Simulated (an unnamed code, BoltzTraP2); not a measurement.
## Strain and the band edges of KMgBr3 (invented, perovskite type)

What does a small strain do to the gap and valleys of KMgBr3 (invented, perovskite type)?

Program: the unnamed code. Level of theory: DFT PBE, scalar-relativistic, plane waves, PAW. Results are calculated unless marked as measured.

### 1. Starting point

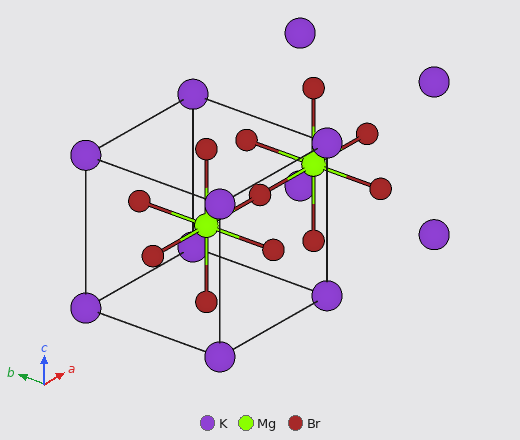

The starting structure, seen from a free direction (potassium purple, magnesium green, bromine red). 2×1×1 cells are drawn. Some periodic images of atoms are drawn too.

As a file:

```cif
data_structure
_symmetry_space_group_name_H-M 'Pm-3m'
_symmetry_Int_Tables_number 221
_cell_length_a 5.3600
_cell_length_b 5.3600
_cell_length_c 5.3600
_cell_angle_alpha 90.000
_cell_angle_beta 90.000
_cell_angle_gamma 90.000
_cell_volume 153.99
loop_
_atom_site_label
_atom_site_type_symbol
_atom_site_symmetry_multiplicity
_atom_site_Wyckoff_symbol
_atom_site_fract_x
_atom_site_fract_y
_atom_site_fract_z
_atom_site_occupancy
K1 K 1 a 0.00000 0.00000 0.00000 1
Mg1 Mg 1 b 0.50000 0.50000 0.50000 1
Br1 Br 3 c 0.50000 0.50000 0.00000 1
```

### 2. Tighter thresholds

The runs that follow take small differences, which need a base closer to rest than an ordinary relaxation gives.

Contents of input.yaml:

```yaml
crystal:
  lattice:
    - [5.36, 0.0, 0.0]
    - [0.0, 5.36, 0.0]
    - [0.0, 0.0, 5.36]
  atoms:
    - { symbol: K, position: [0.0, 0.0, 0.0] }
    - { symbol: Mg, position: [0.5, 0.5, 0.5] }
    - { symbol: Br, position: [0.5, 0.5, 0.0] }
    - { symbol: Br, position: [0.5, 0.0, 0.5] }
    - { symbol: Br, position: [0.0, 0.5, 0.5] }
kpoints:
  mp_grid: { grid: [4, 4, 4] }
hamiltonian:
  xc: pbe
scf:
  occupations: { method: fixed }
output:
  forces: true
  stress: true
  eigenvalues: true
  write_density: true
  write_potential: true
  elf: true
  volumetric_format: npy
relax:
  adjacent_minimum: "off"
  f_tol: 0.001
  max_steps: 60
  cell: { stress_tol: 0.01 }
```

Run with:

```sh
dft run input.yaml --threads 4 --pin off --max-ram 9216MiB --backend cpu --events-out ev --progress --plain --runs-dir out
```

Numbers of over 12 decimals in the logs are rounded to 6 here.

Output:

```text
Engine: dft, x86_64-unknown-linux-gnu
Pseudopotentials: kind: paw
Pseudopotential: K, paw, valence charge 9, recommended cutoff 420 eV (normal), K.paw
Pseudopotential: Mg, paw, valence charge 10, recommended cutoff 420 eV (normal), Mg.paw
Pseudopotential: Br, paw, valence charge 7, recommended cutoff 420 eV (normal), Br.paw
Functional definition: PBE
  parameter kappa = 0.804
[...]
cell:  # Å, volume = 154.0404 Å³
    - [5.360577, 0, 0.0]
    - [0, 5.360577, 0.0]
    - [0, 0.0, 5.360577]
  atoms:
    - { symbol: K, position: [0, 0, 0] }
    - { symbol: Mg, position: [0.500000, 0.500000, 0.500000] }
    - { symbol: Br, position: [0.500000, 0.500000, 0] }
    - { symbol: Br, position: [0.500000, 0, 0.500000] }
    - { symbol: Br, position: [0, 0.500000, 0.500000] }
[key lines of the parts left out:]
SCF converged after 10 iterations
Free energy (F): -11818.916754 eV
Fermi energy:    2.353776 eV
P = ⅓ Tr σ = 0.0051 GPa (0.051 kbar)
```

Wall time 1.3 s (4 threads of AMD EPYC 9R45, shared host); peak memory 0.47 GiB.

Little changed from the start: no atom moved by 0.005 Å and no cell edge by 0.1 %.

A gap read on the k-mesh alone can miss the band edges.

Numbers from this step:

```yaml
free_energy: -11818.9168 eV
pressure: 0.005099 GPa
energy_per_atom: -2363.7834 eV
volume_per_atom: 30.81 Å³
vbm_k: -0.5, -0.5, -0.5
cbm_k: 0, 0, 0
gap_on_the_ground_state_mesh: 2.664 eV
direct_gap_on_the_ground_state_mesh: 3.133 eV
```

### 3. Effective masses

The curvature is taken from levels at small steps around each extremum, in 13 directions and at two step lengths.

Contents of input.yaml:

```yaml
crystal:
  lattice:
    - [5.3605768829, 0.0, 0.0]
    - [0.0, 5.3605768829, 0.0]
    - [0.0, 0.0, 5.3605768829]
  atoms:
    - { symbol: K, position: [0.0, 0.0, 0.0] }
    - { symbol: Mg, position: [0.5, 0.5, 0.5] }
    - { symbol: Br, position: [0.5, 0.5, 0.0] }
    - { symbol: Br, position: [0.5, 0.0, 0.5] }
    - { symbol: Br, position: [0.0, 0.5, 0.5] }
kpoints:
  mp_grid: { grid: [4, 4, 4] }
hamiltonian:
  xc: pbe
scf:
  occupations: { method: gaussian, width: 0.01 }
  n_extra_bands: 11
output:
  eigenvalues: true
  eigenstates:
    kpoints:
      - [0.0, 0.0, 0.0]
      - [0.006825298, 0.0, 0.0]
      - [0.0, 0.006825298, 0.0]
      - [0.0, 0.0, 0.006825298]
      - [0.004826215, 0.004826215, 0.0]
      - [0.004826215, -0.004826215, 0.0]
      - [0.004826215, 0.0, 0.004826215]
      - [0.004826215, 0.0, -0.004826215]
      [... 151 more points cut here ...]
checkpoint:
  read: start.run
  write: ck
  compress: false
  write_wavefunctions: false
  write_every: 100000
```

Output:

```text
Warning: checkpoint.read: basis.xc_grid differs: saved 2, current 1 (points along each axis for each point of the dense box; where the key is left out runs that use forces, runs that use the stress, dielectric runs by a finite field, finite-displacement phonons, runs of phonons.displacement_patterns under a GGA or a meta-GGA, phonons by method: dfpt, dielectric runs by the response, runs on support functions, runs on [...]
[...]
--- Band table (eV; the first three rows and the last of 10) ---
  k-point 0: bands = [... 16 lower, 1.5913, 1.8852, 1.8852, 1.8852, 5.0171, 6.6609, 8.5378, 8.5378, ... 7 higher]
  k-point 1: bands = [... 16 lower, 1.4226, 1.4751, 1.7888, 1.7888, 5.9744, 7.3412, 8.8415, 9.1640, ... 7 higher]
  k-point 2: bands = [... 16 lower, 1.1870, 1.3665, 1.7447, 1.7447, 7.2128, 8.6309, 8.6686, 9.8886, ... 7 higher]
  k-point 9: bands = [... 16 lower, 1.2873, 2.3538, 2.3538, 2.3538, 7.6966, 8.0037, 8.0037, 8.0037, ... 7 higher]
[key lines of the parts left out:]
SCF converged after 3 iterations
Free energy (F): -11818.916527 eV
Fermi energy:    3.685443 eV
```

Elapsed: 2.6 s, on 4 threads; peak memory 0.66 GiB; 9.7 s of CPU time.

This step gave:

```yaml
free_energy: -11818.9165 eV
energy_per_atom: -2363.7833 eV
gap: 2.663 eV
gap_on_the_ground_state_mesh: 2.663 eV
direct_gap_on_the_ground_state_mesh: 3.132 eV
least_direct_gap_at_the_extrema: 3.132 eV
```

Principal masses from central differences at 0.008 and 0.03 1/Å; none where several bands meet, where no mass tensor could be fitted or where the gap at the point is too small for a parabola. Band extrema:

```tsv
band	point	k1	k2	k3	valleys in the zone	degeneracy	E - E_VBM (eV)	direct gap there (eV)	m1 (m_e)	m2 (m_e)	m3 (m_e)	DOS mass of one valley (m_e)	conductivity mass (m_e)	non-parabolicity (1/eV)
conduction	Γ	0	0	0	1	1	2.663	3.132	0.27	0.27	0.27	0.27	0.27	-
valence	R	-0.5	-0.5	-0.5	1	3	0	5.343	-	-	-	-	-	-
valence	Γ	0	0	0	1	3	-0.4686	3.132	-	-	-	-	-	-
```

The refined gap is 2.663 eV, within a few meV of the value on the ground-state mesh. The valence top is threefold here, which spin–orbit coupling would split.

### 4. Strained cell: uniform, +0.5 %

Uniform scaling of the cell gives the volume potentials and the stiffness against it.

The cell differs from the one that the last finished run ended in (a 5.361 → 5.387 Å, b 5.361 → 5.387 Å, c 5.361 → 5.387 Å).

Contents of input.yaml:

```yaml
crystal:
  lattice:
    - [5.3873797673, 0.0, 0.0]
    - [0.0, 5.3873797673, 0.0]
    - [0.0, 0.0, 5.3873797673]
  atoms:
    - { symbol: K, position: [0.0, 0.0, 0.0] }
    - { symbol: Mg, position: [0.5, 0.5, 0.5] }
    - { symbol: Br, position: [0.5, 0.5, 0.0] }
    - { symbol: Br, position: [0.5, 0.0, 0.5] }
    - { symbol: Br, position: [0.0, 0.5, 0.5] }
kpoints:
  mp_grid: { grid: [4, 4, 4] }
hamiltonian:
  xc: pbe
scf:
  occupations: { method: gaussian, width: 0.01 }
  n_extra_bands: 9
output:
  forces: true
  stress: true
  eigenvalues: true
  eigenstates: { kpoints: [[0.0, 0.0, 0.0], [0.5, 0.5, 0.5]] }
  write_potential: true
  volumetric_format: npy
```

Output:

```text
[...]
Crystal: 5 atoms, lattice volume = 156.363 Å³
Basis set: ecut = 420 eV, 3071 PW (Γ), exchange–correlation on 80×80×80 points (8 copies of the dense FFT grid, shifted against one another)
Bands: 29, of which v1, the nominal top of the filled ones, is band 20 counted from 1 (19 counted from 0)
Symmetry: 48 space group operations
[...]
k-points: 10 of 64
[...]
k-point 0: bands = [... 16 lower, 1.4806, 1.7614, 1.7614, 1.7614, 4.8315, 6.5245, 8.4253, 8.4253, ... 5 higher]
  k-point 1: bands = [... 16 lower, 1.3167, 1.3688, 1.6689, 1.6689, 5.7836, 7.1908, 8.7172, 9.0387, ... 5 higher]
  k-point 2: bands = [... 16 lower, 1.0875, 1.2643, 1.6272, 1.6272, 7.0042, 8.4675, 8.5261, 9.7738, ... 5 higher]
  k-point 9: bands = [... 16 lower, 1.1702, 2.2229, 2.2229, 2.2229, 7.5675, 7.8508, 7.8508, 7.8508, ... 5 higher]
[key lines of the parts left out:]
SCF converged after 6 iterations
Free energy (F): -11818.914141 eV
Fermi energy:    3.527191 eV
P = ⅓ Tr σ = -0.3601 GPa (-3.601 kbar)
```

It took 0.52 s on 4 threads; peak memory 0.47 GiB.

From the run's Fermi level; bands 1 to 20 are filled. Levels at the listed points:

```tsv
k1	k2	k3	band 18 (eV)	band 19 (eV)	band 20 (eV)	band 21 (eV)	band 22 (eV)	band 23 (eV)
0	0	0	-1.766	-1.766	-1.766	1.304	2.997	4.898
0.5	0.5	0.5	-1.304	-1.304	-1.304	4.04	4.324	4.324
```

The pressure is -0.36 GPa.

The run ends at a pressure of -0.36 GPa.

### 5. Strained cell: uniform, -0.5 %

The opposite sign, so that central differences cancel the even orders.

The cell differs from the one that the last finished run ended in (a 5.387 → 5.334 Å, b 5.387 → 5.334 Å, c 5.387 → 5.334 Å).

Changes to input.yaml since step 4:

```diff
@@ -2,5 +2,5 @@
   lattice:
-    - [5.3873797673, 0.0, 0.0]
-    - [0.0, 5.3873797673, 0.0]
-    - [0.0, 0.0, 5.3873797673]
+    - [5.3337739985, 0.0, 0.0]
+    - [0.0, 5.3337739985, 0.0]
+    - [0.0, 0.0, 5.3337739985]
   atoms:
```

Output:

```text
[...]
Crystal: 5 atoms, lattice volume = 151.741 Å³
Basis set: ecut = 420 eV, 2945 PW (Γ), exchange–correlation on 72×72×72 points (8 copies of the dense FFT grid, shifted against one another)
Bands: 29, of which v1, the nominal top of the filled ones, is band 20 counted from 1 (19 counted from 0)
Symmetry: 48 space group operations
[...]
k-points: 10 of 64
[...]
k-point 0: bands = [... 16 lower, 1.7045, 2.0119, 2.0119, 2.0119, 5.2077, 6.8003, 8.6515, 8.6515, ... 5 higher]
  k-point 1: bands = [... 16 lower, 1.5308, 1.5835, 1.9114, 1.9114, 6.1695, 7.4953, 8.9671, 9.2909, ... 5 higher]
  k-point 2: bands = [... 16 lower, 1.2886, 1.4707, 1.8649, 1.8649, 7.4262, 8.7961, 8.8135, 10.0054, ... 5 higher]
  k-point 9: bands = [... 16 lower, 1.4073, 2.4876, 2.4876, 2.4876, 7.8279, 8.1597, 8.1597, 8.1597, ... 5 higher]
[key lines of the parts left out:]
SCF converged after 6 iterations
Free energy (F): -11818.913917 eV
Fermi energy:    3.847711 eV
P = ⅓ Tr σ = 0.3976 GPa (3.976 kbar)
```

Wall time 0.5 s (4 threads); peak memory 0.45 GiB.

From the run's Fermi level; bands 1 to 20 are filled. Levels at the listed points:

```tsv
k1	k2	k3	band 18 (eV)	band 19 (eV)	band 20 (eV)	band 21 (eV)	band 22 (eV)	band 23 (eV)
0	0	0	-1.836	-1.836	-1.836	1.36	2.953	4.804
0.5	0.5	0.5	-1.36	-1.36	-1.36	3.98	4.312	4.312
```

The pressure is 0.40 GPa.

The run ends at a pressure of 0.40 GPa.

### 6. Strained cell: along z, +0.5 %

A stretch along z lowers the symmetry: it can split degenerate edges and shift valleys on the z axis against those on x and y.

The cell differs from the one that the last finished run ended in (a 5.334 → 5.361 Å, b 5.334 → 5.361 Å, c 5.334 → 5.387 Å).

Changes to input.yaml since step 5:

```diff
@@ -2,5 +2,5 @@
   lattice:
-    - [5.3337739985, 0.0, 0.0]
-    - [0.0, 5.3337739985, 0.0]
-    - [0.0, 0.0, 5.3337739985]
+    - [5.3605768829, 0.0, 0.0]
+    - [0.0, 5.3605768829, 0.0]
+    - [0.0, 0.0, 5.3873797673]
   atoms:
```

Output:

```text
[...]
Crystal: 5 atoms, lattice volume = 154.811 Å³
Basis set: ecut = 420 eV, 2971 PW (Γ), exchange–correlation on 72×72×80 points (8 copies of the dense FFT grid, shifted against one another)
Bands: 29, of which v1, the nominal top of the filled ones, is band 20 counted from 1 (19 counted from 0)
Symmetry: 16 space group operations
[...]
k-points: 18 of 64
[...]
k-point 0: bands = [... 16 lower, 1.5562, 1.8421, 1.8421, 1.8470, 4.9555, 6.6149, 8.4937, 8.5062, ... 5 higher]
  k-point 1: bands = [... 16 lower, 1.3916, 1.4384, 1.7504, 1.7504, 5.9037, 7.2866, 8.7995, 9.1079, ... 5 higher]
  k-point 2: bands = [... 16 lower, 1.1644, 1.3337, 1.7081, 1.7081, 7.1230, 8.5579, 8.6208, 9.8518, ... 5 higher]
  k-point 17: bands = [... 16 lower, 1.2503, 2.3062, 2.3062, 2.3171, 7.6534, 7.9276, 7.9650, 7.9650, ... 5 higher]
[key lines of the parts left out:]
SCF converged after 6 iterations
Free energy (F): -11818.916253 eV
Fermi energy:    3.636318 eV
P = ⅓ Tr σ = -0.1185 GPa (-1.185 kbar)
```

Run time: 0.71 s. Hardware: 4 threads; peak memory 0.49 GiB; 2.3 s of CPU time.

From the run's Fermi level; bands 1 to 20 are filled. Levels at the listed points:

```tsv
k1	k2	k3	band 18 (eV)	band 19 (eV)	band 20 (eV)	band 21 (eV)	band 22 (eV)	band 23 (eV)
0	0	0	-1.794	-1.794	-1.789	1.319	2.979	4.857
0.5	0.5	0.5	-1.33	-1.33	-1.319	4.017	4.291	4.329
```

At this level the gap is 2.64 eV on the k-mesh of the self-consistent run, which can miss the band edges.

### 7. Strained cell: along z, -0.5 %

The opposite sign, so that central differences cancel the even orders.

The cell differs from the one that the last finished run ended in (c 5.387 → 5.334 Å).

Changes to input.yaml since step 6:

```diff
@@ -4,3 +4,3 @@
     - [0.0, 5.3605768829, 0.0]
-    - [0.0, 0.0, 5.3873797673]
+    - [0.0, 0.0, 5.3337739985]
   atoms:
```

Output:

```text
[...]
Crystal: 5 atoms, lattice volume = 153.270 Å³
Basis set: ecut = 420 eV, 2961 PW (Γ), exchange–correlation on 72×72×72 points (8 copies of the dense FFT grid, shifted against one another)
Bands: 29, of which v1, the nominal top of the filled ones, is band 20 counted from 1 (19 counted from 0)
Symmetry: 16 space group operations
[...]
k-points: 18 of 64
[...]
k-point 0: bands = [... 16 lower, 1.6328, 1.9238, 1.9289, 1.9289, 5.0810, 6.7068, 8.5690, 8.5817, ... 5 higher]
  k-point 1: bands = [... 16 lower, 1.4540, 1.5119, 1.8276, 1.8276, 6.0473, 7.3958, 8.8833, 9.2202, ... 5 higher]
  k-point 2: bands = [... 16 lower, 1.2096, 1.3994, 1.7816, 1.7816, 7.3047, 8.7044, 8.7162, 9.9257, ... 5 higher]
  k-point 17: bands = [... 16 lower, 1.3292, 2.3907, 2.4017, 2.4017, 7.7402, 8.0429, 8.0429, 8.0808, ... 5 higher]
[key lines of the parts left out:]
SCF converged after 6 iterations
Free energy (F): -11818.916187 eV
Fermi energy:    3.741347 eV
P = ⅓ Tr σ = 0.1340 GPa (1.340 kbar)
```

Elapsed: 0.7 s, on 4 threads; peak memory 0.49 GiB; 2.3 s of CPU time.

From the run's Fermi level; bands 1 to 20 are filled. Levels at the listed points:

```tsv
k1	k2	k3	band 18 (eV)	band 19 (eV)	band 20 (eV)	band 21 (eV)	band 22 (eV)	band 23 (eV)
0	0	0	-1.817	-1.812	-1.812	1.34	2.966	4.828
0.5	0.5	0.5	-1.351	-1.34	-1.34	3.999	4.302	4.302
```

The run ends at a pressure of 0.13 GPa.

(Continued in part 2 of 2.)

[Launcher and loader lines and one remark on files are left out of these logs.]

[Logs are printed without paths, hosts, clocks, repeated set-up lines and the standing remarks that a program may print on its own settings, such as how far it seeks lower states.]

[Hosts, paths, dates, database ids (printed as entryN), source tags and the programs' standing remarks are cut or masked in the printed files.]
